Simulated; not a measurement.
# (12,0) C nanotube: bands under strain

What gap, if any, does the (12,0) C nanotube have, and how does it change under strain?

Calculated with an electronic-structure code; DFT PBE, plane waves, PAW; relaxation of a wire's period, in the first sound run; inputs show where later runs differ.

## (1) Set-up

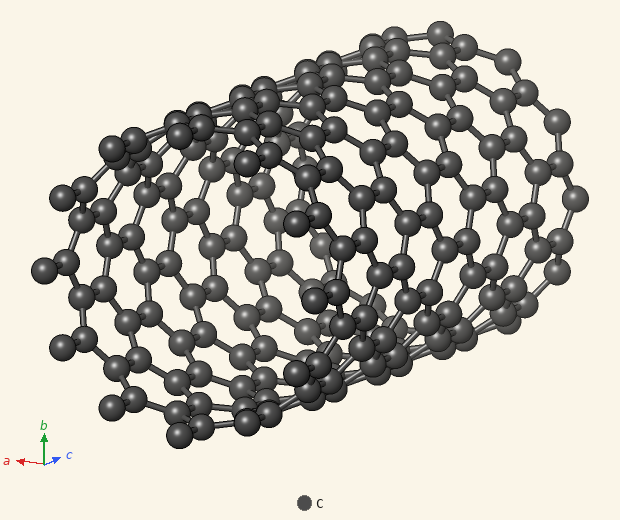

Start, viewed at a slant to the c axis; carbon dark grey. 1×1×4 cells are drawn. Some periodic images of atoms are drawn too.

The cell holds 48 atoms: 48 C. Its edges and angles: a = 16.195 Å, b = 16.195 Å, c = 4.260 Å, α = 90.0°, β = 90.0°, γ = 90.0°. Vacuum lies along a and b. The structure's axis is c.

## (2) The relaxed wire

Band widths follow the bond lengths, so the wire is relaxed first. The atoms and the third cell vector are free; the box across stays fixed as vacuum. A Fermi-Dirac smearing is set since the result may be a metal. The pressure printed is a third of the stress's trace over the whole box, vacuum included; only the stress along the axis is relaxed.

input.yaml reads:

```yaml
crystal:
  lattice:
    - [16.195, 0.0, 0.0]
    - [0.0, 16.195, 0.0]
    - [0.0, 0.0, 4.26]
  atoms:
    - { symbol: C, position: [0.20994134, 0.499989021, 0.0] }
    - { symbol: C, position: [0.248800361, 0.645012861, 0.0] }
    - { symbol: C, position: [0.248800361, 0.35496518, 0.0] }
    - { symbol: C, position: [0.35496518, 0.75117768, 0.0] }
    - { symbol: C, position: [0.35496518, 0.248800361, 0.0] }
    - { symbol: C, position: [0.499989021, 0.790036701, 0.0] }
    - { symbol: C, position: [0.499989021, 0.20994134, 0.0] }
    - { symbol: C, position: [0.645012861, 0.75117768, 0.0] }
    - { symbol: C, position: [0.645012861, 0.248800361, 0.0] }
    - { symbol: C, position: [0.75117768, 0.645012861, 0.0] }
    - { symbol: C, position: [0.75117768, 0.35496518, 0.0] }
    - { symbol: C, position: [0.790036701, 0.499989021, 0.0] }
    - { symbol: C, position: [0.20994134, 0.499989021, 0.333333333] }
    - { symbol: C, position: [0.248800361, 0.645012861, 0.333333333] }
    - { symbol: C, position: [0.248800361, 0.35496518, 0.333333333] }
    - { symbol: C, position: [0.35496518, 0.75117768, 0.333333333] }
    - { symbol: C, position: [0.35496518, 0.248800361, 0.333333333] }
    - { symbol: C, position: [0.499989021, 0.790036701, 0.333333333] }
    - { symbol: C, position: [0.499989021, 0.20994134, 0.333333333] }
    - { symbol: C, position: [0.645012861, 0.75117768, 0.333333333] }
    - { symbol: C, position: [0.645012861, 0.248800361, 0.333333333] }
    - { symbol: C, position: [0.75117768, 0.645012861, 0.333333333] }
    - { symbol: C, position: [0.75117768, 0.35496518, 0.333333333] }
    - { symbol: C, position: [0.790036701, 0.499989021, 0.333333333] }
    - { symbol: C, position: [0.219824475, 0.575058884, 0.5] }
    - { symbol: C, position: [0.219824475, 0.424919157, 0.5] }
    - { symbol: C, position: [0.294894339, 0.705083703, 0.5] }
    - { symbol: C, position: [0.294894339, 0.294894339, 0.5] }
    - { symbol: C, position: [0.424919157, 0.780153566, 0.5] }
    - { symbol: C, position: [0.424919157, 0.219824475, 0.5] }
    - { symbol: C, position: [0.575058884, 0.780153566, 0.5] }
    - { symbol: C, position: [0.575058884, 0.219824475, 0.5] }
    - { symbol: C, position: [0.705083703, 0.705083703, 0.5] }
    - { symbol: C, position: [0.705083703, 0.294894339, 0.5] }
    - { symbol: C, position: [0.780153566, 0.575058884, 0.5] }
    - { symbol: C, position: [0.780153566, 0.424919157, 0.5] }
    - { symbol: C, position: [0.219824475, 0.575058884, 0.833333333] }
    - { symbol: C, position: [0.219824475, 0.424919157, 0.833333333] }
    - { symbol: C, position: [0.294894339, 0.705083703, 0.833333333] }
    - { symbol: C, position: [0.294894339, 0.294894339, 0.833333333] }
    - { symbol: C, position: [0.424919157, 0.780153566, 0.833333333] }
    - { symbol: C, position: [0.424919157, 0.219824475, 0.833333333] }
    - { symbol: C, position: [0.575058884, 0.780153566, 0.833333333] }
    - { symbol: C, position: [0.575058884, 0.219824475, 0.833333333] }
    - { symbol: C, position: [0.705083703, 0.705083703, 0.833333333] }
    - { symbol: C, position: [0.705083703, 0.294894339, 0.833333333] }
    - { symbol: C, position: [0.780153566, 0.575058884, 0.833333333] }
    - { symbol: C, position: [0.780153566, 0.424919157, 0.833333333] }
kpoints:
  mp_grid: { grid: [1, 1, 19] }
scf:
  occupations: { method: fermi_dirac, width: 0.05 }
hamiltonian:
  xc: pbe
relax:
  cell: { fix: [a, b, alpha, beta, gamma] }
  max_steps: 45
  f_tol: 0.03
```

Command:

```sh
dft run input.yaml --threads 4 --pin off --max-ram 16384MiB --backend cpu --events-out ev --progress --plain --runs-dir out
```

Numbers of over 12 decimals in the logs are rounded to 6 here.

Log:

```text
Engine: dft, aarch64-unknown-linux-gnu
Pseudopotentials: kind: paw
Pseudopotential: C, paw, valence charge 4, recommended cutoff 420 eV (normal), C.paw
Functional definition: PBE
  parameter kappa = 0.804
  parameter beta = 0.066725
  exchange = pbe_x(kappa = kappa, mu = beta*pi^2/3)
  correlation = pbe_c(beta = beta)
Crystal: 48 atoms, lattice volume = 1117.304 Å³
Basis set: ecut = 420 eV, 21791 PW (Γ), exchange–correlation on 240×240×60 points (8 copies of the dense FFT grid, shifted against one another)
Bands: 144, of which v1, the nominal top of the filled ones, is band 96 counted from 1 (95 counted from 0)
Symmetry: 16 space group operations
Space group: P4/mmm (ITA 123), of the structure as read, at distance tolerance 1.0e-4 Å
k-points: 10 of 19
Non-local potential: C, projectors of the file, l = 0: 2, l = 1: 2, l = 2: 1
PAW form: soft (Blöchl's): semilocal exchange-correlation on the pseudo side does not see the compensation charge
PAW one-centre angular grid: C, 110 points (default); XC on 64 Gauss nodes
Initial density: superposition of atomic densities (neutral atoms: chi_scale 0, normalization atom), corrected by the library's trained network
Initial wavefunctions: pseudopotential atomic-orbital guess
Functional: x = pbe(κ = 0.804, μ = 0.219515), c = pbe(β = 0.066725)
SCF iter   1: F=—  HF=-12040.837559 eV  |F-HF|=—  |Δ(HF+E_count)|=         —  Δρ=2.61e-3  dr2=1.22e-1  ethr=1.77e-3  ⟨swp⟩=13.2  Hψ=9406  notcnv=0  defer=232
preconditioner: auto → LDOS  [metal: Δε(μ)=0.054 eV  Ē_g=14.378 eV  σ=0.050 eV  W_gap=0.26  n_scr=178 (ndim 8)  ℏωp=15.4 eV  f_vac=0.589  D(μ)=1.95/eV (n_scr^D=8)  β→1.0]
SCF iter   2: F=—  HF=-12040.911106 eV  |F-HF|=—  |Δ(HF+E_count)|=   7.35e-2  Δρ=2.01e-3  dr2=2.27e-1  ethr=6.36e-5  ⟨swp⟩=3.8  Hψ=3259  notcnv=0  defer=385
SCF iter   3: F=—  HF=-12040.848619 eV  |F-HF|=—  |Δ(HF+E_count)|=   6.25e-2  Δρ=3.77e-4  dr2=6.31e-3  ethr=6.36e-5  ⟨swp⟩=2.5  Hψ=1848  notcnv=0  defer=385
SCF iter   4: F=—  HF=-12040.846623 eV  |F-HF|=—  |Δ(HF+E_count)|=   2.00e-3  Δρ=3.16e-5  dr2=4.38e-5  ethr=3.29e-6  ⟨swp⟩=2.0  Hψ=1758  notcnv=0  defer=385
SCF iter   5: F=—  HF=-12040.846463 eV  |F-HF|=—  |Δ(HF+E_count)|=   1.60e-4  Δρ=7.83e-6  dr2=2.14e-6  ethr=2.28e-8  ⟨swp⟩=2.0  Hψ=2147  notcnv=0  defer=385
SCF iter   6: F=-12040.846463 eV  HF=-12040.846463 eV  |F-HF|=5.91e-8  |Δ(HF+E_count)|=   2.39e-7  Δρ=2.40e-6  dr2=9.45e-8  ethr=5.21e-11  ⟨swp⟩=3.8  Hψ=5218  notcnv=0
SCF 1 converged in 6 iterations: F = -12040.846463 eV  dr2 = 9.45e-8
  greatest PAW one-centre occupation: 0.675 electrons in one spin orbital (limit 2), on the C atom at site 18 (counted from 0), in its partial waves of l = 0
relax step   1: F+E_penalty+E_count = -12040.84646288 eV  Δ(F+E_penalty+E_count) = +0.000e0 eV  max|allowed force component| = 1.500e-1 eV/Å  Δτ_max = 0.0000 Å  P = +1.770 GPa  Ω = 1117.304 Å³  fix = [a, b, alpha, beta, gamma]  reactions: a +1.805, b +1.805 GPa  (6 SCF iters, dr2 threshold 1.00e-7 eV, accepted)
Crystal: 48 atoms, lattice volume = 1119.317 Å³
Basis set: ecut = 420 eV, 21831 PW (Γ), exchange–correlation on 240×240×60 points (8 copies of the dense FFT grid, shifted against one another)
Initial density: handed on by an earlier stage of this run
Initial wavefunctions: those handed on with the density
iter 1 solved again at ethr=2.14e-4 eV; its pass at ethr=3.10e-3 eV (dr2=4.11e-1 eV) is discarded
SCF iter   1: F=—  HF=-12041.074051 eV  |F-HF|=—  |Δ(HF+E_count)|=         —  Δρ=6.48e-3  dr2=4.06e-1  ethr=2.14e-4  ⟨swp⟩=7.3  Hψ=6578  notcnv=0  defer=5
preconditioner: auto → LDOS  [metal: Δε(μ)=0.005 eV  Ē_g=14.200 eV  σ=0.050 eV  W_gap=0.02  n_scr=178 (ndim 8)  ℏωp=15.4 eV  f_vac=0.588  D(μ)=2.11/eV (n_scr^D=8)  β→1.0]
SCF iter   2: F=—  HF=-12041.160496 eV  |F-HF|=—  |Δ(HF+E_count)|=   8.64e-2  Δρ=4.15e-3  dr2=7.08e-1  ethr=2.11e-4  ⟨swp⟩=4.0  Hψ=4742  notcnv=0  defer=293
SCF iter   3: F=—  HF=-12040.955229 eV  |F-HF|=—  |Δ(HF+E_count)|=   2.05e-1  Δρ=4.37e-4  dr2=5.17e-4  ethr=2.11e-4  ⟨swp⟩=3.1  Hψ=2001  notcnv=0  defer=293
SCF iter   4: F=—  HF=-12040.954753 eV  |F-HF|=—  |Δ(HF+E_count)|=   4.76e-4  Δρ=8.01e-5  dr2=2.59e-5  ethr=2.70e-7  ⟨swp⟩=2.9  Hψ=2447  notcnv=0  defer=306
SCF iter   5: F=-12040.954772 eV  HF=-12040.954773 eV  |F-HF|=5.64e-7  |Δ(HF+E_count)|=   2.05e-5  Δρ=8.79e-6  dr2=1.08e-6  ethr=2.50e-9  ⟨swp⟩=4.9  Hψ=4761  notcnv=0
SCF 2 converged in 5 iterations: F = -12040.954772 eV  dr2 = 1.08e-6
  greatest PAW one-centre occupation: 0.672 electrons in one spin orbital (limit 2), on the C atom at site 20 (counted from 0), in its partial waves of l = 0
relax step   2: F+E_penalty+E_count = -12040.95477247 eV  Δ(F+E_penalty+E_count) = -1.083e-1 eV  max|allowed force component| = 1.193e-1 eV/Å  Δτ_max = 0.0274 Å  P = +0.562 GPa  Ω = 1119.317 Å³  energy of the carried Pulay correction = -2.616e-3 eV  fix = [a, b, alpha, beta, gamma]  reactions: a +0.586, b +0.586 GPa  (5 SCF iters, dr2 threshold 4.80e-6 eV, accepted)
Crystal: 48 atoms, lattice volume = 1120.396 Å³
Basis set: ecut = 420 eV, 21847 PW (Γ), exchange–correlation on 240×240×60 points (8 copies of the dense FFT grid, shifted against one another)
iter 1 solved again at ethr=4.10e-5 eV; its pass at ethr=3.10e-3 eV (dr2=7.87e-2 eV) is discarded
SCF iter   1: F=—  HF=-12040.994136 eV  |F-HF|=—  |Δ(HF+E_count)|=         —  Δρ=2.94e-3  dr2=8.36e-2  ethr=4.10e-5  ⟨swp⟩=4.5  Hψ=5514  notcnv=0  defer=2
preconditioner: auto → LDOS  [metal: Δε(μ)=0.029 eV  Ē_g=14.194 eV  σ=0.050 eV  W_gap=0.14  n_scr=178 (ndim 8)  ℏωp=15.4 eV  f_vac=0.587  D(μ)=2.06/eV (n_scr^D=8)  β→1.0]
SCF iter   2: F=—  HF=-12041.010737 eV  |F-HF|=—  |Δ(HF+E_count)|=   1.66e-2  Δρ=1.87e-3  dr2=1.44e-1  ethr=4.10e-5  ⟨swp⟩=4.8  Hψ=4149  notcnv=0  defer=28
SCF iter   3: F=—  HF=-12040.969085 eV  |F-HF|=—  |Δ(HF+E_count)|=   4.17e-2  Δρ=2.14e-4  dr2=1.75e-4  ethr=4.10e-5  ⟨swp⟩=2.8  Hψ=2385  notcnv=0  defer=64
SCF iter   4: F=—  HF=-12040.968936 eV  |F-HF|=—  |Δ(HF+E_count)|=   1.49e-4  Δρ=4.07e-5  dr2=4.53e-6  ethr=9.13e-8  ⟨swp⟩=2.5  Hψ=2528  notcnv=0  defer=84
SCF iter   5: F=-12040.968942 eV  HF=-12040.968942 eV  |F-HF|=4.93e-8  |Δ(HF+E_count)|=   5.34e-6  Δρ=3.45e-6  dr2=5.52e-8  ethr=4.63e-10  ⟨swp⟩=4.7  Hψ=4651  notcnv=0
SCF 3 converged in 5 iterations: F = -12040.968942 eV  dr2 = 5.52e-8
  greatest PAW one-centre occupation: 0.671 electrons in one spin orbital (limit 2), on the C atom at site 15 (counted from 0), in its partial waves of l = 0
[...]
basis re-selected at this cell: Δ(F+E_penalty+E_count) = -3.653e-3 eV, ΔP = +0.006 GPa vs the last step (what re-selecting the basis moved, of the pressure what is left beyond the Pulay correction that the steps carried, after the strain that the cell walked since its last selection, with what the two solves' SCF thresholds leave and, on support functions, any second-order correction that the steps lacked; it is no m [...]
SCF converged after 6 iterations
Free energy (F): -12040.973302 eV
Harris-Foulkes:  -12040.973302 eV  (|F-HF|=6.18e-11)
Internal energy: -12040.959110 eV  (E = F + TS)
E sigma→0 (E₀):  -12040.966206 eV
Entropy (-TS):   -0.014192 eV (-0.296 meV/atom)
Fermi energy:    0.047968 eV
--- Per-component energies (eV) ---
  E_band       = -1759.088419
  E_kinetic    = 4355.818823
  E_local      = -37883.647406  (includes V_loc(G=0)·N_el)
  E_nonlocal   = 1308.847246
  E_hartree    = 16816.545213
  E_xc         = -2300.388828
  E_vxc        = -2847.627578  (∫ρ·V_xc dr)
  E_paw        = -4767.702871  (= ΣΔE_a)
  E_vpaw       = -325.570832  (= ΣTr[D̂ρ^β])
  E_aug_tail   = 0.000354  (compensation charges beyond the density's cutoff)
  E_ewald      = 10429.568359
  E_smearing   = -0.014192  (= −TS)
  E_closure    = -0.000000  (closes the sum)
  Σ components = -12040.973302   (vs F -12040.973302, Δ=0.00e0)
--- Forces (eV/Å), atoms counted from 1 ---
  atom   1  C     -0.00009777    -0.00000000    -0.00114448
  atom   2  C     -0.00009373    -0.00000034    -0.00131376
  atom   3  C     -0.00009373     0.00000034    -0.00131376
  atom   4  C      0.00000034     0.00009373    -0.00131376
  atom   5  C      0.00000034    -0.00009373    -0.00131376
  atom   6  C      0.00000000     0.00009777    -0.00114448
  atom   7  C      0.00000000    -0.00009777    -0.00114448
  atom   8  C     -0.00000034     0.00009373    -0.00131376
  atom   9  C     -0.00000034    -0.00009373    -0.00131376
  atom  10  C      0.00009373    -0.00000034    -0.00131376
  atom  11  C      0.00009373     0.00000034    -0.00131376
  atom  12  C      0.00009777     0.00000000    -0.00114448
  atom  13  C     -0.00009777    -0.00000000     0.00114448
  atom  14  C     -0.00009373    -0.00000034     0.00131376
  atom  15  C     -0.00009373     0.00000034     0.00131376
  atom  16  C      0.00000034     0.00009373     0.00131376
  atom  17  C      0.00000034    -0.00009373     0.00131376
  atom  18  C     -0.00000000     0.00009777     0.00114448
  atom  19  C     -0.00000000    -0.00009777     0.00114448
  atom  20  C     -0.00000034     0.00009373     0.00131376
  atom  21  C     -0.00000034    -0.00009373     0.00131376
  atom  22  C      0.00009373    -0.00000034     0.00131376
  atom  23  C      0.00009373     0.00000034     0.00131376
  atom  24  C      0.00009777    -0.00000000     0.00114448
  atom  25  C     -0.00008398     0.00003594    -0.00128974
  atom  26  C     -0.00008398    -0.00003594    -0.00128974
  atom  27  C     -0.00006712     0.00006712    -0.00135498
  atom  28  C     -0.00006712    -0.00006712    -0.00135498
  atom  29  C     -0.00003594     0.00008398    -0.00128974
  atom  30  C     -0.00003594    -0.00008398    -0.00128974
  atom  31  C      0.00003594     0.00008398    -0.00128974
  atom  32  C      0.00003594    -0.00008398    -0.00128974
  atom  33  C      0.00006712     0.00006712    -0.00135498
  atom  34  C      0.00006712    -0.00006712    -0.00135498
  atom  35  C      0.00008398     0.00003594    -0.00128974
  atom  36  C      0.00008398    -0.00003594    -0.00128974
  atom  37  C     -0.00008398     0.00003594     0.00128974
  atom  38  C     -0.00008398    -0.00003594     0.00128974
  atom  39  C     -0.00006712     0.00006712     0.00135498
  atom  40  C     -0.00006712    -0.00006712     0.00135498
  atom  41  C     -0.00003594     0.00008398     0.00128974
  atom  42  C     -0.00003594    -0.00008398     0.00128974
  atom  43  C      0.00003594     0.00008398     0.00128974
  atom  44  C      0.00003594    -0.00008398     0.00128974
  atom  45  C      0.00006712     0.00006712     0.00135498
  atom  46  C      0.00006712    -0.00006712     0.00135498
  atom  47  C      0.00008398     0.00003594     0.00128974
  atom  48  C      0.00008398    -0.00003594     0.00128974
  max |Σ_I F_I| component: 1.30e-18 eV/Å
--- Stress (GPa, compression-positive) ---
        0.000634       0.000000      -0.000000
        0.000000       0.000634      -0.000000
       -0.000000      -0.000000      -0.005345
  P = ⅓ Tr σ = -0.0014 GPa (-0.014 kbar)
--- Relaxed structure (4 steps of the walk, 4 accepted, 1 SCFs on fresh bases) ---
  F+E_penalty+E_count = -12040.97330210 eV   max|allowed force component| = 1.355e-3 eV/Å   (the final SCF, on the basis selected at the relaxed cell)
  cell:  # Å, volume = 1120.3287 Å³
    - [16.195, 0.0, 0.0]
    - [0.0, 16.195, 0.0]
    - [0.0, 0.0, 4.271531]
  atoms:
    - { symbol: C, position: [0.207444, 0.499989, 0.000250365] }
    - { symbol: C, position: [0.246645, 0.646256, 0.000247584] }
    - { symbol: C, position: [0.246645, 0.353722, 0.000247584] }
    - { symbol: C, position: [0.353722, 0.753333, 0.000247584] }
    - { symbol: C, position: [0.353722, 0.246645, 0.000247584] }
    - { symbol: C, position: [0.499989, 0.792534, 0.000250365] }
    - { symbol: C, position: [0.499989, 0.207444, 0.000250365] }
    - { symbol: C, position: [0.646256, 0.753333, 0.000247584] }
    - { symbol: C, position: [0.646256, 0.246645, 0.000247584] }
    - { symbol: C, position: [0.753333, 0.646256, 0.000247584] }
    - { symbol: C, position: [0.753333, 0.353722, 0.000247584] }
    - { symbol: C, position: [0.792534, 0.499989, 0.000250365] }
    - { symbol: C, position: [0.207444, 0.499989, 0.333083] }
    - { symbol: C, position: [0.246645, 0.646256, 0.333086] }
    - { symbol: C, position: [0.246645, 0.353722, 0.333086] }
    - { symbol: C, position: [0.353722, 0.753333, 0.333086] }
    - { symbol: C, position: [0.353722, 0.246645, 0.333086] }
    - { symbol: C, position: [0.499989, 0.792534, 0.333083] }
    - { symbol: C, position: [0.499989, 0.207444, 0.333083] }
    - { symbol: C, position: [0.646256, 0.753333, 0.333086] }
    - { symbol: C, position: [0.646256, 0.246645, 0.333086] }
    - { symbol: C, position: [0.753333, 0.646256, 0.333086] }
    - { symbol: C, position: [0.753333, 0.353722, 0.333086] }
    - { symbol: C, position: [0.792534, 0.499989, 0.333083] }
    - { symbol: C, position: [0.217416, 0.575704, 0.500248] }
    - { symbol: C, position: [0.217416, 0.424274, 0.500248] }
    - { symbol: C, position: [0.293135, 0.706843, 0.500250] }
    - { symbol: C, position: [0.293135, 0.293135, 0.500250] }
    - { symbol: C, position: [0.424274, 0.782562, 0.500248] }
    - { symbol: C, position: [0.424274, 0.217416, 0.500248] }
    - { symbol: C, position: [0.575704, 0.782562, 0.500248] }
    - { symbol: C, position: [0.575704, 0.217416, 0.500248] }
    - { symbol: C, position: [0.706843, 0.706843, 0.500250] }
    - { symbol: C, position: [0.706843, 0.293135, 0.500250] }
    - { symbol: C, position: [0.782562, 0.575704, 0.500248] }
    - { symbol: C, position: [0.782562, 0.424274, 0.500248] }
    - { symbol: C, position: [0.217416, 0.575704, 0.833086] }
    - { symbol: C, position: [0.217416, 0.424274, 0.833086] }
    - { symbol: C, position: [0.293135, 0.706843, 0.833083] }
    - { symbol: C, position: [0.293135, 0.293135, 0.833083] }
    - { symbol: C, position: [0.424274, 0.782562, 0.833086] }
    - { symbol: C, position: [0.424274, 0.217416, 0.833086] }
    - { symbol: C, position: [0.575704, 0.782562, 0.833086] }
    - { symbol: C, position: [0.575704, 0.217416, 0.833086] }
    - { symbol: C, position: [0.706843, 0.706843, 0.833083] }
    - { symbol: C, position: [0.706843, 0.293135, 0.833083] }
    - { symbol: C, position: [0.782562, 0.575704, 0.833086] }
    - { symbol: C, position: [0.782562, 0.424274, 0.833086] }
```

Wall time 3.4 min (4 threads of Arm Neoverse V1, shared host); peak memory 4.3 GiB; 13 min of CPU time.

Step by step:

| step | energy less that of the first step (eV) | largest force component (eV/Å) | pressure (GPa) | volume (Å³) |
| --- | --- | --- | --- | --- |
| 1 | 0.0000 | 0.1500 | 1.77 | 1117.30 |
| 2 | -0.1083 | 0.1193 | 0.56 | 1119.32 |
| 3 | -0.1225 | 0.0497 | 0.00 | 1120.40 |
| 4 | -0.1232 | 0.0012 | -0.01 | 1120.33 |
| 5* | -0.1268 | 0.0014 | 0.00 | 1120.33 |

Relaxation steps marked * repeat the geometry before them on a plane-wave basis chosen anew for their cell, so energy and pressure can jump there.

The run keeps the 16 symmetry operations that it works with, so distortions that break them were not tested.

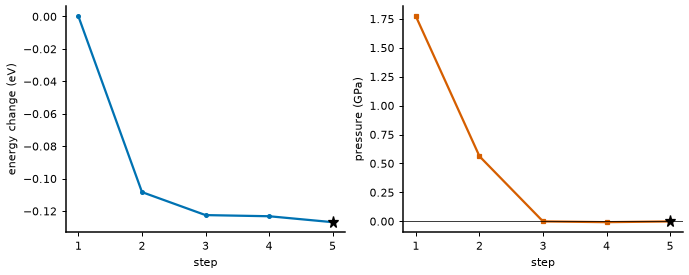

Energy and pressure along the relaxation. Stars mark steps on a basis chosen anew.

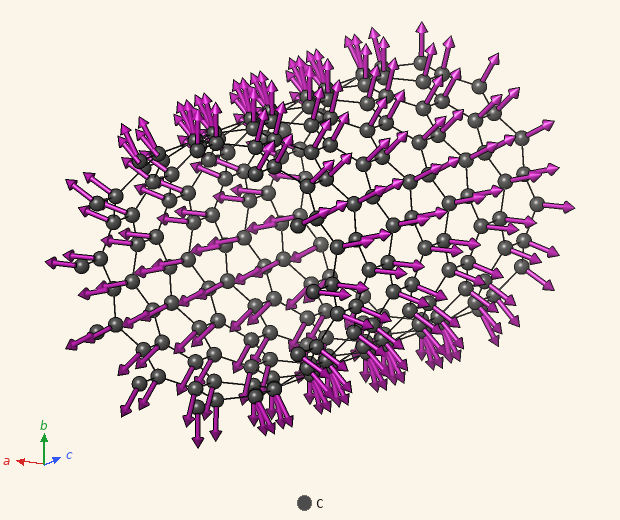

Displacements in the relaxation, exaggerated, measured against the changing cell; the longest in the cell stands for 0.04 Å. 1×1×4 cells are drawn. Some periodic images of atoms are drawn too.

| cell as run | before | after | change |
| --- | --- | --- | --- |
| c (Å) | 4.260 | 4.272 | +0.3 % |

The atoms that moved most (Å, along periodic axes as changes of fractional coordinates times the final cell, across vacuum about the mean position):

```csv
atom,dx,dy,dz,length
C24,0.040,0.000,-0.001,0.040
C18,0.000,0.040,-0.001,0.040
C6,0.000,0.040,0.001,0.040
C12,0.040,0.000,0.001,0.040
C13,-0.040,0.000,-0.001,0.040
C19,0.000,-0.040,-0.001,0.040
C7,0.000,-0.040,0.001,0.040
C1,-0.040,0.000,0.001,0.040
```

This step gave:

```yaml
energy_at_zero_smearing: -12040.9662 eV
cell_length_along_the_wire: 4.272 Å
```

The cell's length comes to 4.272 Å with spin left out.

[end of part 1 of 3]

[Logs are printed without paths, hosts, clocks, repeated set-up lines and the standing remarks that a program may print on its own settings, such as how far it seeks lower states.]

[Hosts, paths, dates, database ids (printed as entryN), source tags and the programs' standing remarks are cut or masked in the printed files.]
